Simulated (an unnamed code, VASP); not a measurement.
**CuF: VASP beside the unnamed code**

One calculation is typed for both programs; each brings its own data sets and cutoff. How far apart do they land? The cell is generated by rule, not measured, and may not be a known phase. The cell is taken from a series of runs on this material, whose earlier steps may have relaxed or scaled it; both programs get it as it stands.

Main program and level: unnamed code; plane waves, with VASP 6.6.1 beside it; zone-centre phonons at PBEsol.

The structure was built from a prototype and need not be the compound's stable phase.

### Step 1. Set-up

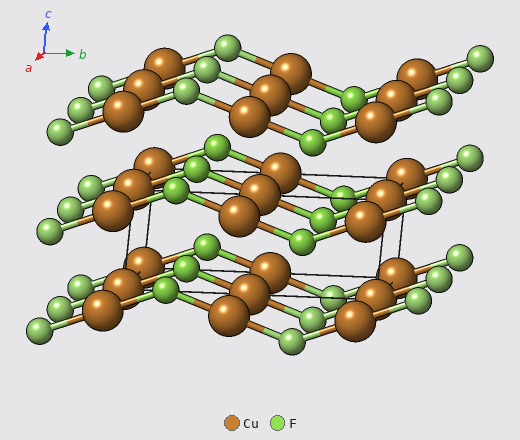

The starting structure, seen slightly off an axis (copper orange, fluorine green). 2×1×2 cells are drawn. Some periodic images of atoms are drawn too.

### Step 2. The unnamed code: zone-centre phonons, PBEsol

The unnamed code runs on its default PAW (the set named soft_2) files.

Second derivatives magnify differences that forces hide, and they need a tight electronic threshold.

input.yaml reads:

```yaml
crystal:
  lattice:
    - [2.8075790115, 0.0, -0.0002350588]
    - [0.0, 6.9227262429, 0.0]
    - [-1.4027118465, 0.0, 2.4397286497]
  atoms:
    - { symbol: Cu, position: [0.0, 0.0, 0.0] }
    - { symbol: Cu, position: [0.0, 0.5, 0.0] }
    - { symbol: F, position: [0.8664161605, 0.75, 0.7382659792] }
    - { symbol: F, position: [0.1335838395, 0.25, 0.2617340208] }
kpoints:
  mp_grid: { grid: [12, 6, 12] }
hamiltonian:
  xc: pbesol
scf:
  occupations: { method: fixed }
output:
  eigenvalues: true
phonons:
  method: dfpt
  dielectric: true
  rigid_motions: translations
```

On the command line:

```bash
$ dft run input.yaml --threads 4 --pin off --max-ram 7168MiB --backend cpu --events-out ev --progress --plain --runs-dir out
```

Numbers of over 12 decimals in the logs are rounded to 6 here.

Output:

```text
Engine: dft, aarch64-unknown-linux-gnu
Pseudopotentials: kind: paw
Pseudopotential: Cu, paw, valence charge 19, recommended cutoff 420 eV (normal), Cu.paw
Pseudopotential: F, paw, valence charge 7, recommended cutoff 420 eV (normal), F.paw
Functional definition: PBEsol
  exchange = pbesol_x
  correlation = pbesol_c
Crystal: 4 atoms, lattice volume = 47.417 Å³
Basis set: ecut = 420 eV, 947 PW (Γ), exchange–correlation on 40×96×40 points (8 copies of the dense FFT grid, shifted against one another)
Bands: 32, of which v1, the nominal top of the filled ones, is band 26 counted from 1 (25 counted from 0)
Symmetry: 4 space group operations
k-points: 436 of 864 (irreducible under 1 space group operation, time reversal used)
Non-local potential: Cu, projectors of the file, l = 0: 3, l = 1: 2, l = 2: 3, l = 3: 1
Non-local potential: F, projectors of the file, l = 0: 2, l = 1: 2, l = 2: 1
PAW form: soft (Blöchl's): semilocal exchange-correlation on the pseudo side does not see the compensation charge
PAW frozen core: Cu, regenerated for the run's functional, and the local potential with it (the file was generated under x = pbe(κ = 0.804, μ = 0.219515), c = pbe(β = 0.066725))
PAW frozen core: F, regenerated for the run's functional, and the local potential with it (the file was generated under x = pbe(κ = 0.804, μ = 0.219515), c = pbe(β = 0.066725))
PAW one-centre angular grid: Cu, 590 points (default); XC on 64 Gauss nodes
PAW one-centre angular grid: F, 110 points (default); XC on 64 Gauss nodes
Initial density: superposition of atomic densities (neutral atoms: chi_scale 0, normalization atom), corrected by the library's trained network
Initial wavefunctions: pseudopotential atomic-orbital guess
Functional: x = pbesol(κ = 0.804, μ = 0.123457), c = pbesol(β = 0.046)
SCF iter   1: F=—  HF=-14776.541303 eV  |F-HF|=—  |Δ(HF+E_count)|=         —  Δρ=1.99e-2  dr2=1.14e-1  ethr=1.77e-3  ⟨swp⟩=4.5  Hψ=47107  notcnv=0  defer=1657
preconditioner: auto → Resta (q_TF=auto, 2.771 Å⁻¹)  ε∞=7.1  [insulator: Δε(μ)=0.347 eV  Ē_g=13.055 eV  n_scr=24 (ndim 8)  ℏωp=32.4 eV  f_vac=0.035  ε∞_Penn≈7.1]
SCF iter   2: F=—  HF=-14776.510489 eV  |F-HF|=—  |Δ(HF+E_count)|=   3.08e-2  Δρ=5.77e-3  dr2=8.02e-3  ethr=2.19e-4  ⟨swp⟩=2.1  Hψ=26104  notcnv=0  defer=1733
SCF iter   3: F=—  HF=-14776.508948 eV  |F-HF|=—  |Δ(HF+E_count)|=   1.54e-3  Δρ=4.65e-3  dr2=5.10e-3  ethr=1.54e-5  ⟨swp⟩=2.7  Hψ=25676  notcnv=0  defer=1744
SCF iter   4: F=—  HF=-14776.507989 eV  |F-HF|=—  |Δ(HF+E_count)|=   9.60e-4  Δρ=1.98e-3  dr2=9.73e-4  ethr=9.80e-6  ⟨swp⟩=2.1  Hψ=17721  notcnv=0  defer=1744
SCF iter   5: F=—  HF=-14776.507808 eV  |F-HF|=—  |Δ(HF+E_count)|=   1.81e-4  Δρ=4.31e-4  dr2=5.96e-5  ethr=1.87e-6  ⟨swp⟩=2.0  Hψ=18301  notcnv=0  defer=1551
SCF iter   6: F=—  HF=-14776.507799 eV  |F-HF|=—  |Δ(HF+E_count)|=   8.49e-6  Δρ=5.19e-5  dr2=1.37e-6  ethr=1.15e-7  ⟨swp⟩=2.2  Hψ=19423  notcnv=0  defer=762
SCF iter   7: F=—  HF=-14776.507800 eV  |F-HF|=—  |Δ(HF+E_count)|=   1.02e-6  Δρ=3.43e-5  dr2=3.53e-7  ethr=2.63e-9  ⟨swp⟩=2.2  Hψ=20432  notcnv=0  defer=762
SCF iter   8: F=—  HF=-14776.507800 eV  |F-HF|=—  |Δ(HF+E_count)|=   2.31e-8  Δρ=4.85e-6  dr2=7.29e-9  ethr=6.78e-10  ⟨swp⟩=2.1  Hψ=17935  notcnv=0  defer=762
SCF iter   9: F=—  HF=-14776.507800 eV  |F-HF|=—  |Δ(HF+E_count)|=   3.04e-9  Δρ=2.78e-6  dr2=2.60e-9  ethr=1.40e-11  ⟨swp⟩=2.6  Hψ=24017  notcnv=0  defer=762
SCF iter  10: F=—  HF=-14776.507800 eV  |F-HF|=—  |Δ(HF+E_count)|=  4.80e-10  Δρ=4.67e-7  dr2=1.08e-10  ethr=5.00e-12  ⟨swp⟩=2.3  Hψ=19427  notcnv=0  defer=762
SCF iter  11: F=-14776.507800 eV  HF=-14776.507800 eV  |F-HF|=1.82e-12  |Δ(HF+E_count)|=  5.82e-11  Δρ=1.80e-7  dr2=1.17e-11  ethr=1.00e-12  ⟨swp⟩=10.0  Hψ=75117  notcnv=0
SCF 1 converged in 11 iterations: F = -14776.507800 eV  dr2 = 1.17e-11
  greatest PAW one-centre occupation: 1.000 electrons in one spin orbital (limit 2), on the Cu atom at site 0 (counted from 0), in its partial waves of l = 0
NSCF: frozen V_eff on 41 k-points
DFPT response loops at Γ: preconditioner auto → Resta (q_TF=auto, 2.771 Å⁻¹)  ε∞=13.3 (no band partly filled); β = 1.00, the filter's whole step (`scf.mixing.beta` (0.50) is not read by the response loops at its default; to damp them type it under 1.00, their step now; it binds the ground state too); Broyden in place of MSR1
── the response to a field inside a basis, on 12×6×12 k-points: an SCF that follows is theirs, and a resumed run solves both again ──
Bands: 27, of which v1, the nominal top of the filled ones, is band 26 counted from 1 (25 counted from 0)
k-points: 216 of 864
Initial density: handed on by an earlier stage of this run
Initial wavefunctions: pseudopotential atomic-orbital guess (no wavefunctions were taken with the density)
Eigensolver: Dense (216 Hₖ)
SCF iter   1: F=—  HF=-14776.492534 eV  |F-HF|=—  |Δ(HF+E_count)|=         —  Δρ=6.37e-4  dr2=3.63e-5  ethr=1.00e-1
preconditioner: auto → Resta (q_TF=auto, 2.771 Å⁻¹)  ε∞=17.6  [insulator: Δε(μ)=0.404 eV  Ē_g=7.950 eV  n_scr=24 (ndim 8)  ℏωp=32.4 eV  f_vac=0.030  ε∞_Penn≈17.6]
SCF iter   2: F=—  HF=-14776.492541 eV  |F-HF|=—  |Δ(HF+E_count)|=   7.72e-6  Δρ=5.52e-4  dr2=8.31e-5  ethr=6.98e-8
SCF iter   3: F=—  HF=-14776.492543 eV  |F-HF|=—  |Δ(HF+E_count)|=   1.86e-6  Δρ=2.95e-4  dr2=1.38e-5  ethr=6.98e-8
SCF iter   4: F=—  HF=-14776.492533 eV  |F-HF|=—  |Δ(HF+E_count)|=   9.85e-6  Δρ=5.83e-5  dr2=1.20e-6  ethr=2.66e-8
SCF iter   5: F=—  HF=-14776.492533 eV  |F-HF|=—  |Δ(HF+E_count)|=   2.03e-8  Δρ=3.13e-5  dr2=1.92e-7  ethr=2.30e-9
SCF iter   6: F=-14776.492534 eV  HF=-14776.492534 eV  |F-HF|=1.80e-8  |Δ(HF+E_count)|=   2.30e-7  Δρ=8.50e-6  dr2=2.93e-8  ethr=3.69e-10
SCF 1 converged in 6 iterations: F = -14776.492534 eV  dr2 = 2.93e-8
  greatest PAW one-centre occupation: 1.000 electrons in one spin orbital (limit 2), on the Cu atom at site 1 (counted from 0), in its partial waves of l = 0
DFPT response loops at Γ: preconditioner auto → Resta (q_TF=auto, 2.771 Å⁻¹)  ε∞=12.2 (no band partly filled); β = 1.00, the filter's whole step (`scf.mixing.beta` (0.50) is not read by the response loops at its default; to damp them type it under 1.00, their step now; it binds the ground state too); Broyden in place of MSR1
SCF converged after 11 iterations
Free energy (F): -14776.507800 eV
Harris-Foulkes:  -14776.507800 eV  (|F-HF|=1.82e-12)
Internal energy: -14776.507800 eV  (E = F + TS)
E sigma→0 (E₀):  -14776.507800 eV
Fermi energy:    9.118464 eV
--- Per-component energies (eV) ---
  E_band       = -996.878199
  E_kinetic    = 1008.417986
  E_local      = -10725.022655  (includes V_loc(G=0)·N_el)
  E_nonlocal   = 949.897193
  E_hartree    = 4625.768910
  E_xc         = -329.613832
  E_vxc        = -426.113407  (∫ρ·V_xc dr)
  E_paw        = -3653.861021  (= ΣΔE_a)
  E_vpaw       = -1055.599373  (= ΣTr[D̂ρ^β])
  E_aug_tail   = 0.004475  (compensation charges beyond the density's cutoff)
  E_ewald      = -6652.596145
  E_core_change = 0.497290  (= ΣΔE_core)
  E_smearing   = -0.000000  (= −TS)
  E_closure    = -0.000000  (closes the sum)
  Σ components = -14776.507800   (vs F -14776.507800, Δ=0.00e0)
--- Band table (eV; the first three rows and the last of 436) ---
  k-point 0: bands = [... 22 lower, 7.6509, 7.6651, 7.7395, 8.2443, 9.4557, 12.8957, 14.5416, 20.3033, ... 2 higher]
  k-point 1: bands = [... 22 lower, 7.6571, 7.6603, 7.7264, 8.2507, 9.5179, 12.8742, 14.8634, 20.3251, ... 2 higher]
  k-point 2: bands = [... 22 lower, 7.6386, 7.6677, 7.6966, 8.2673, 9.7305, 12.8188, 15.7267, 20.2916, ... 2 higher]
  k-point 435: bands = [... 22 lower, 8.0379, 8.0379, 8.6800, 8.6800, 12.2351, 12.2351, 15.7605, 15.7605, ... 2 higher]
--- Phonons (Γ-DFPT): 6 representative perturbations + reference, on 436 of 864 k-points (Σ response iterations 23) ---
  k mesh reduced under 1 symmetry operation, with k and −k counted as one. Each operation leaves every solved perturbation unchanged. A smaller set is not considered because the run solves the response to a homogeneous field
  ASR residual: 1.563e-4 → 0.000e0 eV/Å²; symmetrization residual: 2.402e-6 eV/Å²
  ASR residual per site (eV/Å²): 5.72e-5 5.72e-5 1.56e-4 1.56e-4
  Γ frequencies (cm⁻¹): 0.00 0.00 0.00 13.21 68.79 72.93 114.19 173.31 186.82 387.91 551.82 594.40
  ε∞ (high-frequency dielectric tensor):
        6.812374     0.000000    -0.006018
        0.000000     5.427375    -0.000000
       -0.006018    -0.000000     6.293948
  ε⁰ (static dielectric tensor: ions relaxed, cell fixed):
       13.837356     0.000000    -0.062224
        0.000000     7.075726    -0.000000
       -0.062224    -0.000000     9.143155
  ε⁰ − ε∞ (ionic part):
        7.024982     0.000000    -0.056206
        0.000000     1.648351    -0.000000
       -0.056206    -0.000000     2.849207
  softest optical mode at Γ: 13.21 cm⁻¹; the repairs (sum rule, projections) moved no ω² at Γ by more than (1.63 cm⁻¹)²
  Born effective charges Z* (e; rows j = field, columns β = displacement):
    site 0:
         0.80345   -0.00128    0.00072
         0.00338    1.66630    0.26180
         0.00064   -0.10905    0.86986
    site 1:
         0.80345    0.00128    0.00072
        -0.00338    1.66630   -0.26180
         0.00064    0.10905    0.86986
    site 2:
        -0.80345   -0.00000   -0.00072
        -0.00000   -1.66630   -0.00000
        -0.00064   -0.00000   -0.86986
    site 3:
        -0.80345   -0.00000   -0.00072
        -0.00000   -1.66630   -0.00000
        -0.00064   -0.00000   -0.86986
  Z* charge neutrality: 3.572e-3 e pre-enforcement
  solved inside a basis spanned on kpoints, on 12×6×12 k-points, its susceptibility summed on 16×6×16: ε∞ is read to err by 2.0e-2, Z* by 2.1e-2 e (field_mesh: kpoints solves on kpoints); Z* is corrected for what the basis lacks
  optical modes at Γ without the LO–TO term, one row a degenerate level:
      ω (cm⁻¹)  modes    IR ((D/Å)²/amu)
         13.21      1             0.0000
         68.79      1             0.0562
         72.93      1             0.0000
[...]
optical modes at Γ + LO–TO along q̂ = [1.0000, 0.0000, 0.0000]:
      ω (cm⁻¹)  modes    IR ((D/Å)²/amu)
[...]
optical modes at Γ + LO–TO along q̂ = [0.0000, 1.0000, 0.0000]:
      ω (cm⁻¹)  modes    IR ((D/Å)²/amu)
[...]
optical modes at Γ + LO–TO along q̂ = [0.0000, 0.0000, 1.0000]:
      ω (cm⁻¹)  modes    IR ((D/Å)²/amu)
[...]
68.79      1             0.0562
         72.93      1             0.0000
        114.19      1             2.0365
        186.82      1             0.0000
        205.56      1             1.6353
        394.18      1             0.7604
        551.82      1             0.0000
        594.40      1             8.7532
```

Wall time 3.6 min (4 threads of Arm Neoverse V2, shared host); peak memory 2.8 GiB.

In the SCF lines HF is the Harris–Foulkes energy and dr2 the Hartree energy of the density residual, in eV; the loop may stop once dr2 is under the threshold and the program's other checks hold. Hψ counts applications of the Hamiltonian.

[end of part 1 of 3]

[Lines on the potential files, build, host, timing and source positions are cut from VASP's logs without a mark.]

[Logs are printed without paths, hosts, clocks, repeated set-up lines and the standing remarks that a program may print on its own settings, such as how far it seeks lower states.]

[Hosts, paths, dates, database ids (printed as entryN), source tags and the programs' standing remarks are cut or masked in the printed files.]
